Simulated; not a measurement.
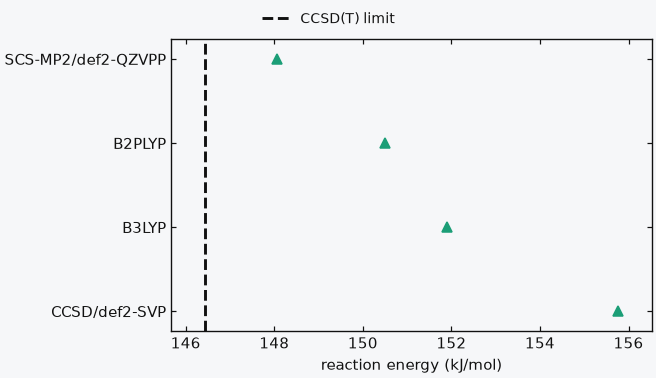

Electronic reaction energy of CH₄ClInO (C[O][InH][Cl]) + CH₄ (C) → C₂H₇InO (C[O][InH][CH3]) + HCl (Cl) (SMILES in brackets) at several levels (functionals in def2-TZVPP unless a basis is named), isolated molecules at PBE0-D4 triple-zeta geometries, minima by their frequencies, no zero-point or thermal terms. The line is frozen-core CCSD(T) at the basis limit (MP2 extrapolated from triple and quadruple zeta, plus CCSD(T) less MP2 in a smaller set). B2PLYP holds a correlation term that converges slowly with the basis, so part of the distance to the limit is basis error. No dispersion term is added to B2PLYP. The distance of SCS-MP2/def2-QZVPP and CCSD/def2-SVP to the limit includes basis error. Core potentials past Kr. The limit lies 5.1 kJ/mol from CCSD(T)/def2-TZVPP, so the line itself is uncertain by a part of that.

Question: Which level comes closest to the line (CCSD(T) limit), and which misses most?

Answer: Closest SCS-MP2/def2-QZVPP (148.1 kJ/mol), against 146.4 kJ/mol; farthest CCSD/def2-SVP (155.8 kJ/mol).

Question: What do zero-point energy and temperature add?

Answer: Zero-point change −10.2 kJ/mol; at 298.15 K and 1 bar the CCSD(T) limit plus thermal terms gives an enthalpy of reaction of 137.3 and a free energy of 132.9 kJ/mol (harmonic PBE0-D4 modes, ideal gas).

Caveats: outer-core shells are correlated without core-valence functions, which makes the correlated values less sure; spin-orbit coupling is left out, and with In it can shift these values; one conformer of each flexible molecule.
